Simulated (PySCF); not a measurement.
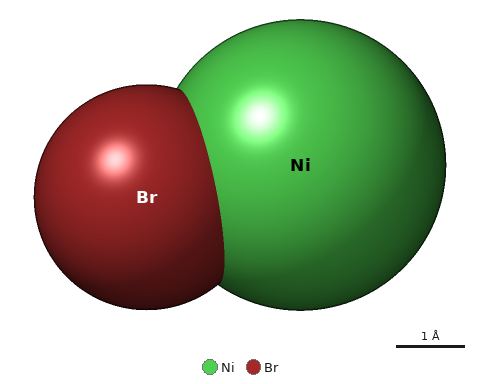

A diatomic species, drawn at its M06-L/def2-TZVPPD bond length. The species has charge −1 and is a spin singlet. Singly occupied orbitals: σ↓ π↑. Program: PySCF 2.14.0; Ni def2-TZVPPD, Br def2-TZVPPD; non-relativistic.

Give the equilibrium distance, the harmonic wavenumber and the dissociation energy to ground-configuration atoms with B97-3/def2-TZVPPD; BHandHLYP/def2-TZVPPD; HF/def2-TZVPPD; M06-L/def2-TZVPPD; MP2/def2-TZVPPD.

The species is NiBr(-).

| level | r_e (Å) | ω_e (cm⁻¹) | D_e (eV) |
| --- | --- | --- | --- |
| B97-3/def2-TZVPPD | 2.419 | 195 | 1.30 |
| BHandHLYP/def2-TZVPPD | 2.437 | 192 | 0.70 |
| HF/def2-TZVPPD | 2.539 | 169 | −0.57 |
| M06-L/def2-TZVPPD | 2.363 | 216 | 1.72 |
| MP2/def2-TZVPPD | 2.325 | 229 | 2.57 |

The run warned: occupation changed along the curve. The determinant isn't a pure spin state (⟨S²⟩ up to 1.01).
